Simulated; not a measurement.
# Sc3S: one candidate structure, part 2 of 3

Where does Sc3S go from the start given, Ni3Sn (D0_19) type (P6_3/mmc, No. 194)?

DFT PBE, scalar-relativistic, plane waves, PAW.

### 3 Coarse relaxation

File input.yaml:

```yaml
crystal:
  lattice:
    - [6.1310533974, 0.0, 0.0]
    - [-3.0655266987, 5.3096479941, 0.0]
    - [0.0, 0.0, 4.9211163259]
  atoms:
    - { symbol: Sc, position: [0.833, 0.666, 0.25] }
    - { symbol: Sc, position: [0.167, 0.833, 0.75] }
    - { symbol: Sc, position: [0.334, 0.167, 0.25] }
    - { symbol: Sc, position: [0.167, 0.334, 0.75] }
    - { symbol: Sc, position: [0.833, 0.167, 0.25] }
    - { symbol: Sc, position: [0.666, 0.833, 0.75] }
    - { symbol: S, position: [0.3333333333, 0.6666666667, 0.25] }
    - { symbol: S, position: [0.6666666667, 0.3333333333, 0.75] }
basis:
  ecutwfc: 420
kpoints:
  mp_grid: { grid: [3, 3, 4] }
hamiltonian:
  xc: pbe
scf:
  occupations: { method: gaussian, width: 0.1 }
  lower_state_search: "off"
output:
  forces: true
  stress: true
  eigenvalues: true
relax:
  adjacent_minimum: "off"
  f_tol: 0.04
  max_steps: 70
  cell: { stress_tol: 0.4 }
```

On the command line:

```console
dft run input.yaml --threads 1 --pin off --max-ram 2560MiB --backend cpu --events-out ev --progress --plain --runs-dir out
```

Standard output:

```text
Warning: RAYON_NUM_THREADS=1 ignored (pool sized by the plan → 1); use --threads N
Engine: dft, aarch64-unknown-linux-gnu
Pseudopotentials: kind: paw
Pseudopotential: Sc, paw, valence charge 11, recommended cutoff 420 eV (normal), Sc.paw
Pseudopotential: S, paw, valence charge 6, recommended cutoff 420 eV (normal), S.paw
Functional definition: PBE
  parameter kappa = 0.804
  parameter beta = 0.06672455060314922
  exchange = pbe_x(kappa = kappa, mu = beta*pi^2/3)
  correlation = pbe_c(beta = beta)
Crystal: 8 atoms, lattice volume = 160.201 Å³
Basis set: ecut = 420 eV, 3143 PW (Γ), exchange–correlation on 90×90×72 points (8 copies of the dense FFT grid, shifted against one another)
Bands: 47, of which v1, the nominal top of the filled ones, is band 39 counted from 1 (38 counted from 0)
Symmetry: 24 space group operations
Space group: P63/mmc (ITA 194), of the structure as read, at distance tolerance 5.4e-5 Å
k-points: 9 of 36
Non-local potential: Sc, projectors of the file, l = 0: 3, l = 1: 2, l = 2: 3, l = 3: 1
Non-local potential: S, projectors of the file, l = 0: 2, l = 1: 2, l = 2: 2
PAW form: soft (Blöchl's): semilocal exchange-correlation on the pseudo side does not see the compensation charge
PAW one-centre angular grid: Sc, 590 points (default); XC on 64 Gauss nodes
PAW one-centre angular grid: S, 110 points (default); XC on 64 Gauss nodes
Initial density: superposition of atomic densities (neutral atoms: chi_scale 0, normalization atom), corrected by the library's trained network
Initial wavefunctions: pseudopotential atomic-orbital guess
Functional: x = pbe(κ = 0.804, μ = 0.2195149727645171), c = pbe(β = 0.06672455060314922)
SCF iter   1: F=—  HF=-14621.517924 eV  |F-HF|=—  |Δ(HF+E_count)|=         —  Δρ=4.82e-3  dr2=4.74e-2  ethr=1.77e-3  ⟨swp⟩=7.2  Hψ=1776  notcnv=0
preconditioner: auto → Kerker (q_TF=auto, 2.420 Å⁻¹)  [metal: Δε(μ)=0.041 eV  Ē_g=5.091 eV  σ=0.100 eV  W_gap=0.23  n_scr=44 (ndim 8)  ℏωp=16.1 eV  f_vac=0.000  D(μ)=11.48/eV (n_scr^D=136)]
SCF iter   2: F=—  HF=-14621.513285 eV  |F-HF|=—  |Δ(HF+E_count)|=   4.64e-3  Δρ=2.75e-3  dr2=1.92e-2  ethr=6.07e-5  ⟨swp⟩=1.8  Hψ=509  notcnv=0
SCF iter   3: F=—  HF=-14621.511072 eV  |F-HF|=—  |Δ(HF+E_count)|=   2.21e-3  Δρ=5.27e-4  dr2=6.35e-4  ethr=2.46e-5  ⟨swp⟩=2.0  Hψ=526  notcnv=0
SCF iter   4: F=—  HF=-14621.510998 eV  |F-HF|=—  |Δ(HF+E_count)|=   7.35e-5  Δρ=2.09e-4  dr2=1.03e-4  ethr=8.14e-7  ⟨swp⟩=2.0  Hψ=462  notcnv=0
SCF iter   5: F=—  HF=-14621.510994 eV  |F-HF|=—  |Δ(HF+E_count)|=   4.21e-6  Δρ=4.43e-5  dr2=4.26e-6  ethr=1.32e-7  ⟨swp⟩=2.0  Hψ=499  notcnv=0
SCF iter   6: F=—  HF=-14621.511122 eV  |F-HF|=—  |Δ(HF+E_count)|=   1.28e-4  Δρ=9.14e-6  dr2=1.61e-7  ethr=5.46e-9  ⟨swp⟩=2.1  Hψ=526  notcnv=0
SCF iter   7: F=-14621.511122 eV  HF=-14621.511122 eV  |F-HF|=2.52e-9  |Δ(HF+E_count)|=   7.70e-9  Δρ=2.36e-6  dr2=8.58e-9  ethr=1.28e-10  ⟨swp⟩=8.0  Hψ=1524  notcnv=0
SCF 1 converged in 7 iterations: F = -14621.511122 eV  dr2 = 8.58e-9
relax step   1: F+E_penalty+E_count = -14621.51112203 eV  Δ(F+E_penalty+E_count) = +0.000e0 eV  max|allowed force component| = 4.874e-1 eV/Å  Δτ_max = 0.0000 Å  P = -1.786 GPa  Ω = 160.201 Å³  (7 SCF iters, dr2 threshold 1.00e-7 eV, accepted)
Crystal: 8 atoms, lattice volume = 153.389 Å³
Basis set: ecut = 420 eV, 2963 PW (Γ), exchange–correlation on 90×90×72 points (8 copies of the dense FFT grid, shifted against one another)
Initial density: handed on by an earlier stage of this run
Initial wavefunctions: those handed on with the density
iter 1 solved again at ethr=1.37e-3 eV; its pass at ethr=3.10e-3 eV (dr2=1.07e0 eV) is discarded
SCF iter   1: F=—  HF=-14621.767258 eV  |F-HF|=—  |Δ(HF+E_count)|=         —  Δρ=1.41e-2  dr2=1.07e0  ethr=1.37e-3  ⟨swp⟩=1.0  Hψ=2138  notcnv=0
preconditioner: auto → Kerker (q_TF=auto, 2.437 Å⁻¹)  [metal: Δε(μ)=0.016 eV  Ē_g=5.211 eV  σ=0.100 eV  W_gap=0.09  n_scr=32 (ndim 8)  ℏωp=16.4 eV  f_vac=0.000  D(μ)=15.56/eV (n_scr^D=192)]
SCF iter   2: F=—  HF=-14621.609938 eV  |F-HF|=—  |Δ(HF+E_count)|=   1.57e-1  Δρ=7.48e-3  dr2=3.37e-1  ethr=1.37e-3  ⟨swp⟩=1.8  Hψ=470  notcnv=0
SCF iter   3: F=—  HF=-14621.539739 eV  |F-HF|=—  |Δ(HF+E_count)|=   7.02e-2  Δρ=1.23e-3  dr2=5.90e-3  ethr=4.31e-4  ⟨swp⟩=2.0  Hψ=574  notcnv=0  defer=2
SCF iter   4: F=—  HF=-14621.538304 eV  |F-HF|=—  |Δ(HF+E_count)|=   1.43e-3  Δρ=2.77e-4  dr2=2.60e-4  ethr=7.56e-6  ⟨swp⟩=2.0  Hψ=553  notcnv=0  defer=2
SCF iter   5: F=—  HF=-14621.538373 eV  |F-HF|=—  |Δ(HF+E_count)|=   6.83e-5  Δρ=8.07e-5  dr2=1.10e-5  ethr=3.33e-7  ⟨swp⟩=2.9  Hψ=722  notcnv=0  defer=2
SCF iter   6: F=—  HF=-14621.538370 eV  |F-HF|=—  |Δ(HF+E_count)|=   2.95e-6  Δρ=2.24e-5  dr2=9.18e-7  ethr=1.03e-9  ⟨swp⟩=8.4  Hψ=1847  notcnv=0
SCF iter   7: F=-14621.538370 eV  HF=-14621.538370 eV  |F-HF|=4.97e-10  |Δ(HF+E_count)|=   9.18e-8  Δρ=5.77e-6  dr2=4.14e-8  ethr=1.03e-9  ⟨swp⟩=3.8  Hψ=1202  notcnv=0
SCF 2 converged in 7 iterations: F = -14621.538370 eV  dr2 = 4.14e-8
relax step   2: F+E_penalty+E_count = -14621.53836974 eV  Δ(F+E_penalty+E_count) = -2.725e-2 eV  max|allowed force component| = 6.408e-1 eV/Å  Δτ_max = 0.1015 Å  P = -0.452 GPa  Ω = 153.389 Å³  energy of the carried Pulay correction = +1.064e-3 eV  (7 SCF iters, dr2 threshold 8.00e-7 eV, accepted)
Crystal: 8 atoms, lattice volume = 151.919 Å³
Basis set: ecut = 420 eV, 2949 PW (Γ), exchange–correlation on 90×90×72 points (8 copies of the dense FFT grid, shifted against one another)
iter 1 solved again at ethr=5.88e-4 eV; its pass at ethr=3.10e-3 eV (dr2=4.59e-1 eV) is discarded
SCF iter   1: F=—  HF=-14621.752465 eV  |F-HF|=—  |Δ(HF+E_count)|=         —  Δρ=8.88e-3  dr2=4.59e-1  ethr=5.88e-4  ⟨swp⟩=1.0  Hψ=1964  notcnv=0
preconditioner: auto → Kerker (q_TF=auto, 2.441 Å⁻¹)  [metal: Δε(μ)=0.086 eV  Ē_g=5.207 eV  σ=0.100 eV  W_gap=0.44  n_scr=32 (ndim 8)  ℏωp=16.5 eV  f_vac=0.000  D(μ)=7.36/eV (n_scr^D=70)]
SCF iter   2: F=—  HF=-14621.686758 eV  |F-HF|=—  |Δ(HF+E_count)|=   6.57e-2  Δρ=5.15e-3  dr2=1.74e-1  ethr=5.88e-4  ⟨swp⟩=1.4  Hψ=428  notcnv=0
SCF iter   3: F=—  HF=-14621.649615 eV  |F-HF|=—  |Δ(HF+E_count)|=   3.71e-2  Δρ=8.20e-4  dr2=1.77e-3  ethr=2.23e-4  ⟨swp⟩=2.0  Hψ=544  notcnv=0
SCF iter   4: F=—  HF=-14621.649134 eV  |F-HF|=—  |Δ(HF+E_count)|=   4.81e-4  Δρ=2.18e-4  dr2=3.09e-4  ethr=2.27e-6  ⟨swp⟩=2.3  Hψ=637  notcnv=0
SCF iter   5: F=—  HF=-14621.649193 eV  |F-HF|=—  |Δ(HF+E_count)|=   5.95e-5  Δρ=4.68e-5  dr2=5.24e-6  ethr=3.96e-7  ⟨swp⟩=2.0  Hψ=485  notcnv=0
SCF iter   6: F=-14621.649192 eV  HF=-14621.649192 eV  |F-HF|=1.12e-7  |Δ(HF+E_count)|=   9.51e-7  Δρ=1.01e-5  dr2=2.41e-7  ethr=1.03e-9  ⟨swp⟩=8.2  Hψ=1682  notcnv=0
SCF 3 converged in 6 iterations: F = -14621.649192 eV  dr2 = 2.41e-7
relax step   3: F+E_penalty+E_count = -14621.64919234 eV  Δ(F+E_penalty+E_count) = -1.108e-1 eV  max|allowed force component| = 4.855e-2 eV/Å  Δτ_max = 0.0498 Å  P = +0.315 GPa  Ω = 151.919 Å³  energy of the carried Pulay correction = +1.305e-3 eV  (6 SCF iters, dr2 threshold 8.00e-7 eV, accepted)
Crystal: 8 atoms, lattice volume = 152.783 Å³
Basis set: ecut = 420 eV, 2973 PW (Γ), exchange–correlation on 90×90×72 points (8 copies of the dense FFT grid, shifted against one another)
iter 1 solved again at ethr=6.62e-6 eV; its pass at ethr=3.10e-3 eV (dr2=5.16e-3 eV) is discarded
SCF iter   1: F=—  HF=-14621.653533 eV  |F-HF|=—  |Δ(HF+E_count)|=         —  Δρ=9.19e-4  dr2=5.18e-3  ethr=6.62e-6  ⟨swp⟩=1.3  Hψ=1864  notcnv=0
preconditioner: auto → Kerker (q_TF=auto, 2.439 Å⁻¹)  [metal: Δε(μ)=0.072 eV  Ē_g=5.280 eV  σ=0.100 eV  W_gap=0.35  n_scr=32 (ndim 8)  ℏωp=16.5 eV  f_vac=0.000  D(μ)=10.22/eV (n_scr^D=118)]
SCF iter   2: F=—  HF=-14621.652825 eV  |F-HF|=—  |Δ(HF+E_count)|=   7.08e-4  Δρ=5.43e-4  dr2=2.01e-3  ethr=6.62e-6  ⟨swp⟩=1.1  Hψ=424  notcnv=0
SCF iter   3: F=—  HF=-14621.652367 eV  |F-HF|=—  |Δ(HF+E_count)|=   4.58e-4  Δρ=1.24e-4  dr2=5.07e-5  ethr=2.58e-6  ⟨swp⟩=2.0  Hψ=536  notcnv=0
SCF iter   4: F=—  HF=-14621.652456 eV  |F-HF|=—  |Δ(HF+E_count)|=   8.92e-5  Δρ=2.58e-5  dr2=1.36e-6  ethr=6.50e-8  ⟨swp⟩=2.0  Hψ=505  notcnv=0
iter 5 did not close the SCF: its close was put off for the readings that it lacked (scf_convergence_deferred on its scf_iter line)
SCF iter   5: F=-14621.652456 eV  HF=-14621.652456 eV  |F-HF|=1.12e-8  |Δ(HF+E_count)|=   2.22e-7  Δρ=6.17e-6  dr2=5.39e-8  ethr=1.75e-9  ⟨swp⟩=2.8  Hψ=668  notcnv=0
SCF iter   6: F=-14621.652456 eV  HF=-14621.652456 eV  |F-HF|=7.28e-10  |Δ(HF+E_count)|=   1.37e-9  Δρ=1.35e-6  dr2=3.31e-9  ethr=6.91e-11  ⟨swp⟩=2.9  Hψ=1277  notcnv=0
SCF 4 converged in 6 iterations: F = -14621.652456 eV  dr2 = 3.31e-9
relax step   4: F+E_penalty+E_count = -14621.65245587 eV  Δ(F+E_penalty+E_count) = -3.264e-3 eV  max|allowed force component| = 4.060e-3 eV/Å  Δτ_max = 0.0048 Å  P = -0.044 GPa  Ω = 152.783 Å³  energy of the carried Pulay correction = +1.163e-3 eV  (6 SCF iters, dr2 threshold 6.34e-7 eV, accepted)
Basis set: ecut = 420 eV, 2973 PW (Γ), exchange–correlation on 90×90×64 points (8 copies of the dense FFT grid, shifted against one another)
Initial wavefunctions: pseudopotential atomic-orbital guess (no wavefunctions were taken with the density)
iter 1 solved again at ethr=3.21e-7 eV; its pass at ethr=3.10e-3 eV (dr2=2.50e-4 eV) is discarded
SCF iter   1: F=—  HF=-14621.651313 eV  |F-HF|=—  |Δ(HF+E_count)|=         —  Δρ=7.35e-5  dr2=1.04e-6  ethr=3.21e-7  ⟨swp⟩=3.0  Hψ=2663  notcnv=0
preconditioner: auto → Kerker (q_TF=auto, 2.439 Å⁻¹)  [metal: Δε(μ)=0.075 eV  Ē_g=5.268 eV  σ=0.100 eV  W_gap=0.37  n_scr=32 (ndim 8)  ℏωp=16.5 eV  f_vac=0.000  D(μ)=10.19/eV (n_scr^D=118)]
SCF iter   2: F=—  HF=-14621.651327 eV  |F-HF|=—  |Δ(HF+E_count)|=   1.37e-5  Δρ=3.90e-5  dr2=3.02e-7  ethr=1.34e-9  ⟨swp⟩=2.7  Hψ=769  notcnv=0
iter 3 did not close the SCF: its close was put off for the readings that it lacked (scf_convergence_deferred on its scf_iter line)
SCF iter   3: F=-14621.651327 eV  HF=-14621.651327 eV  |F-HF|=2.05e-9  |Δ(HF+E_count)|=   4.16e-7  Δρ=2.76e-6  dr2=2.01e-9  ethr=3.87e-10  ⟨swp⟩=2.3  Hψ=763  notcnv=0
iter 4 did not close the SCF: its close was put off for the readings that it lacked (scf_convergence_deferred on its scf_iter line)
SCF iter   4: F=-14621.651327 eV  HF=-14621.651327 eV  |F-HF|=1.02e-10  |Δ(HF+E_count)|=   2.41e-9  Δρ=3.45e-7  dr2=8.24e-11  ethr=2.58e-12  ⟨swp⟩=2.9  Hψ=786  notcnv=0
iter 5 did not close the SCF: its close was put off for the readings that it lacked (scf_convergence_deferred on its scf_iter line)
SCF iter   5: F=-14621.651327 eV  HF=-14621.651327 eV  |F-HF|=3.64e-12  |Δ(HF+E_count)|=  1.18e-10  Δρ=7.39e-8  dr2=7.71e-12  ethr=1.00e-12  ⟨swp⟩=1.0  Hψ=423  notcnv=0
SCF iter   6: F=-14621.651327 eV  HF=-14621.651327 eV  |F-HF|=0.00e0  |Δ(HF+E_count)|=  3.64e-12  Δρ=1.47e-8  dr2=4.29e-13  ethr=1.00e-12  ⟨swp⟩=2.6  Hψ=1004  notcnv=0
SCF 5 converged in 6 iterations: F = -14621.651327 eV  dr2 = 4.29e-13
relax step   5: F+E_penalty+E_count = -14621.65132749 eV  Δ(F+E_penalty+E_count) = +1.128e-3 eV  max|allowed force component| = 4.116e-3 eV/Å  Δτ_max = 0.0000 Å  P = -0.045 GPa  Ω = 152.783 Å³  stress off target by 1.75e-1 GPa  SCF on the basis re-selected at this cell (its energy is not comparable with the rows above)  (6 SCF iters)
basis re-selected at this cell: Δ(F+E_penalty+E_count) = +1.128e-3 eV, ΔP = -0.002 GPa vs the last step (what re-selecting the basis moved, of the pressure what is left beyond the Pulay correction that the steps carried, after the strain that the cell walked since its last selection, with what the two solves' SCF thresholds leave and, on support functions, any second-order correction that the steps lacked; it is no measure of the basis error at this ecutwfc). The dense FFT grid was sized anew with the basis: this SCF ran on 45×45×32 points, the steps before it on 45×45×36, so part of this shift can come from that change (see relax.cell in the input reference). This SCF's stress stands 1.75e-1 GPa from its target on what of the cell is left free (relax.cell.stress_tol is 4.00e-1 GPa) and its largest allowed force component is 4.12e-3 eV/Å (relax.f_tol is 4.00e-2 eV/Å): within both
SCF converged after 6 iterations
Free energy (F): -14621.651327 eV
Harris-Foulkes:  -14621.651327 eV  (|F-HF|=0.00e0)
Internal energy: -14621.600403 eV  (E = F + TS)
E sigma→0 (E₀):  -14621.625865 eV
Entropy (-TS):   -0.050925 eV (-6.366 meV/atom)
Fermi energy:    11.929006 eV
--- Per-component energies (eV) ---
  E_band       = -799.050064
  E_kinetic    = 1796.635920
  E_local      = -4818.632477  (includes V_loc(G=0)·N_el)
  E_nonlocal   = 567.539419
  E_hartree    = 1664.371648
  E_xc         = -825.440320
  E_vxc        = -957.332217  (∫ρ·V_xc dr)
  E_paw        = -6939.434076  (= ΣΔE_a)
  E_vpaw       = -716.004072  (= ΣTr[D̂ρ^β])
  E_aug_tail   = 0.000065  (compensation charges beyond the density's cutoff)
  E_ewald      = -6066.640581
  E_smearing   = -0.050925  (= −TS)
  E_closure    = -0.000000  (closes the sum)
  Σ components = -14621.651327   (vs F -14621.651327, Δ=0.00e0)
--- Forces (eV/Å), atoms counted from 1 ---
  atom   1  Sc    -0.00000000    -0.00411567     0.00000000
  atom   2  Sc     0.00356428    -0.00205784     0.00000000
  atom   3  Sc     0.00356428     0.00205784     0.00000000
  atom   4  Sc     0.00000000     0.00411567     0.00000000
  atom   5  Sc    -0.00356428     0.00205784     0.00000000
  atom   6  Sc    -0.00356428    -0.00205784     0.00000000
  atom   7  S      0.00000000     0.00000000     0.00000000
  atom   8  S     -0.00000000    -0.00000000     0.00000000
  max |Σ_I F_I| component: 7.66e-18 eV/Å
--- Stress (GPa, compression-positive) ---
        0.020005      -0.000000       0.000000
       -0.000000       0.020005       0.000000
        0.000000       0.000000      -0.175186
  P = ⅓ Tr σ = -0.0451 GPa (-0.451 kbar)
--- Band table (eV; the first three rows and the last of 9) ---
  k-point 0: bands = ["-37.4271", "-37.3214", "-37.3214", "-37.3096", "-37.2651", "-37.2651", "-16.3779", "-16.3653", "-16.2578", "-16.2578", "-16.2013", "-16.1773", "-16.1773", "-16.1493", "-16.1493", "-16.0601", "-15.8787", "-15.8787", "-15.8293", "-15.8024", "-15.7305", "-15.7305", "-15.7216", "-15.7216", "-2.4970", "-2.1080", "6.5502", "6.5502", "6.5506", "7.2007", "7.2007", "7.3112", "8.7117", "10.2066", "10.8114", "10.8114", "11.1718", "11.1762", "11.1762", "11.3792", "11.6398", "11.6398", "12.9746", "13.0834", "13.0961", "13.0961", "13.1272"]
  k-point 1: bands = ["-37.4100", "-37.3269", "-37.3131", "-37.3131", "-37.2733", "-37.2733", "-16.3603", "-16.3572", "-16.3362", "-16.3362", "-16.2504", "-16.2504", "-16.1629", "-16.0269", "-16.0164", "-16.0164", "-15.8757", "-15.8637", "-15.8542", "-15.8542", "-15.7315", "-15.7315", "-15.7255", "-15.7255", "-2.3978", "-2.1303", "6.4319", "6.5874", "6.7121", "6.7121", "7.3004", "7.3004", "9.7639", "10.0122", "10.2974", "10.2974", "10.9614", "10.9614", "11.4681", "11.7141", "12.4722", "12.4722", "12.6960", "12.6960", "12.7986", "13.1695", "13.3325"]
  k-point 2: bands = ["-37.3686", "-37.3686", "-37.2932", "-37.2932", "-37.2932", "-37.2932", "-16.3471", "-16.3471", "-16.3418", "-16.3418", "-16.3418", "-16.3418", "-16.0355", "-16.0355", "-15.9459", "-15.9459", "-15.8822", "-15.8822", "-15.8822", "-15.8822", "-15.7327", "-15.7327", "-15.7327", "-15.7327", "-2.2247", "-2.2247", "6.2327", "6.2327", "7.1137", "7.1137", "7.1137", "7.1137", "10.2118", "10.2118", "10.5336", "10.5336", "10.5336", "10.5336", "12.0472", "12.0472", "12.3489", "12.3489", "12.3489", "12.3489", "12.6659", "12.6659", "14.0262"]
  k-point 8: bands = ["-37.3459", "-37.3459", "-37.3161", "-37.3161", "-37.2932", "-37.2932", "-16.3339", "-16.3339", "-16.2541", "-16.2541", "-16.1742", "-16.1742", "-16.0796", "-16.0796", "-16.0728", "-16.0728", "-15.9418", "-15.9418", "-15.8298", "-15.8298", "-15.8257", "-15.8257", "-15.7454", "-15.7454", "-2.1444", "-2.1444", "5.8303", "5.8303", "6.6083", "6.6083", "7.2192", "7.2192", "10.2474", "10.2474", "11.7469", "11.7469", "11.8589", "11.8589", "11.9943", "11.9943", "12.5629", "12.5629", "13.0443", "13.0443", "13.1849", "13.1849", "13.6530"]
--- Relaxed structure (4 steps of the walk, 4 accepted, 1 SCFs on fresh bases) ---
  F+E_penalty+E_count = -14621.65132749 eV   max|allowed force component| = 4.116e-3 eV/Å   (the final SCF, on the basis selected at the relaxed cell)
  cell:  # Å, volume = 152.7832 Å³
    - [6.102756574995221, -1.880606544085528e-34, 0.0]
    - [-3.0513782874976103, 5.2851422270583726, 0.0]
    - [0.0, 0.0, 4.736884071490676]
  atoms:
    - { symbol: Sc, position: [0.827680296908841, 0.6553605938176822, 0.25] }
    - { symbol: Sc, position: [0.172319703091159, 0.8276802969088412, 0.7500000000000001] }
    - { symbol: Sc, position: [0.3446394061823179, 0.17231970309115893, 0.25] }
    - { symbol: Sc, position: [0.17231970309115893, 0.34463940618231786, 0.7500000000000001] }
    - { symbol: Sc, position: [0.8276802969088412, 0.17231970309115893, 0.25] }
    - { symbol: Sc, position: [0.6553605938176823, 0.8276802969088412, 0.7500000000000001] }
    - { symbol: S, position: [0.3333333333333333, 0.6666666666666667, 0.25] }
    - { symbol: S, position: [0.6666666666666667, 0.3333333333333333, 0.7500000000000001] }
```

Wall time 24 s (1 thread of Arm Neoverse V2, shared host); peak memory 0.42 GiB.

Relaxation path:

```
step  energy from step 1 (eV/cell)  largest force component (eV/Å)  pressure (GPa)  volume (Å³)
   1                        0.0000                          0.4874           -1.79       160.20
   2                       -0.0272                          0.6408           -0.45       153.39
   3                       -0.1381                          0.0486            0.32       151.92
   4                       -0.1413                          0.0041           -0.04       152.78
   5                       -0.1402                          0.0041           -0.05       152.78
```

Step 1 is the start. Step 5 repeats the geometry before it on a plane-wave basis chosen anew for that cell, so its energy need not be comparable with the rows above.

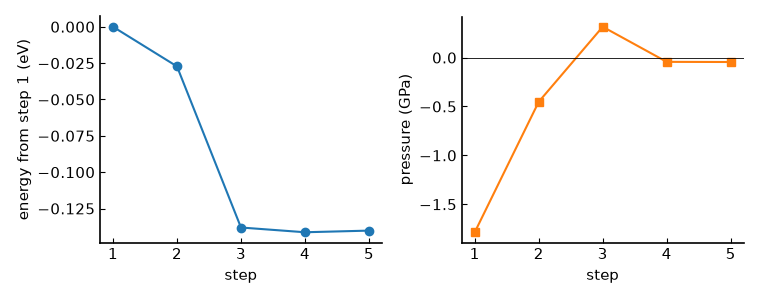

Energy and pressure along the relaxation.

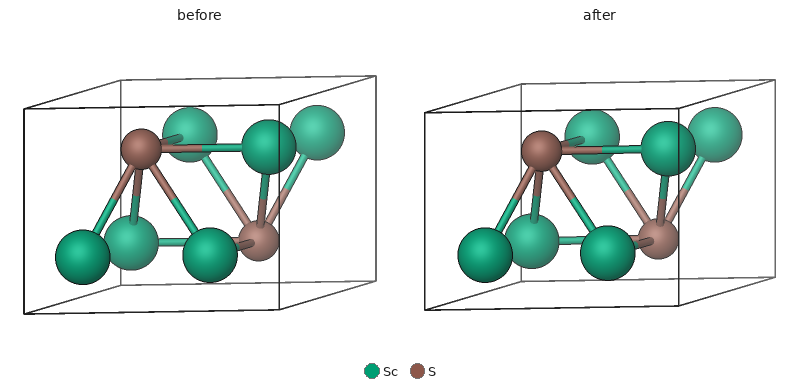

The structure before (left) and after (right) the relaxation, drawn at the same scale.

|  | before | after | change |
| --- | --- | --- | --- |
| a (Å) | 6.131 | 6.103 | -0.5 % |
| b (Å) | 6.131 | 6.103 | -0.5 % |
| c (Å) | 4.921 | 4.737 | -3.7 % |
| volume (Å³/atom) | 20.03 | 19.10 | -4.6 % |
| shortest distance (Å) | 3.029 | 2.917 | -3.7 % |
| space group (0.01 Å) | P6_3/mmc | P6_3/mmc | same |

Forces and stress were held to the start's 24 operations: a distortion of lower symmetry was not tested.

(Continued in part 3 of 3.)
